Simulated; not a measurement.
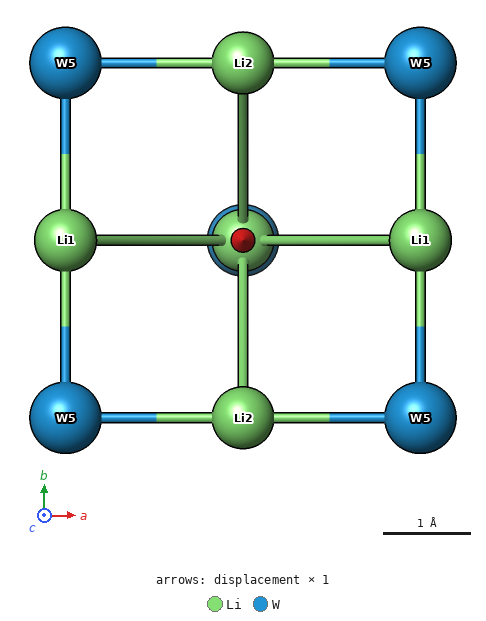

A relaxation of crystalline Li4W (a generated structure, set up in I4/mmm) (coarse preliminary run). The starting structure is drawn; red arrows show the displacements (the part carried along by the change of the cell is left out), at their true length.

The picture is a ball-and-stick view of the conventional cell (2 times the calculation's cell), seen along the c axis. Lengths and directions refer to the drawn axes.

The calculation used an electronic-structure code, DFT PBE, scalar-relativistic, plane waves, PAW. Set-up: plane-wave cutoff 420 eV; k-point mesh 6 × 6 × 6; occupations gaussian; smearing width 0.1 eV; no spin polarisation; cell and atoms relaxed; force threshold 0.04 eV/Å; at most 70 steps.

**What happened in the run?**

The energy falls by 1256 meV per atom in 8 accepted moves (10 points after the start). Largest force component: 6.3 eV/Å at the start, 0.0097 eV/Å at the end. Pressure: 34.40 GPa at the start and 0.04 GPa at the end. The SCF was repeated twice at an unchanged geometry on a basis and grid sized afresh for the cell, which shifted the energy by 10.8 meV per atom at most. The largest moves relative to the cell, 0.82 Å, are those of Li atoms. W stays in place. The drawn cell changes as follows: a = b 4.083 → 5.075 Å (+24.3 %), c 8.127 → 7.861 Å (−3.3 %); the volume changes by +49.4 %. Among the contacts that change: Li–Li 4.426 → 2.650 Å, Li–W 1.850 → 2.605 Å, Li–W 2.042 → 2.538 Å, Li–Li 3.011 → 2.863 Å. Among the angles between lasting bonds that change: Li–Li–Li 94.6° → 55.1°, Li–Li–Li 85.4° → 124.9°, Li–Li–Li 57.3° → 77.6°. The space group stays I4/mmm (No. 139). The run took 33 s on 1 thread of Arm Neoverse V1 (shared host), peak memory 0.37 GiB.
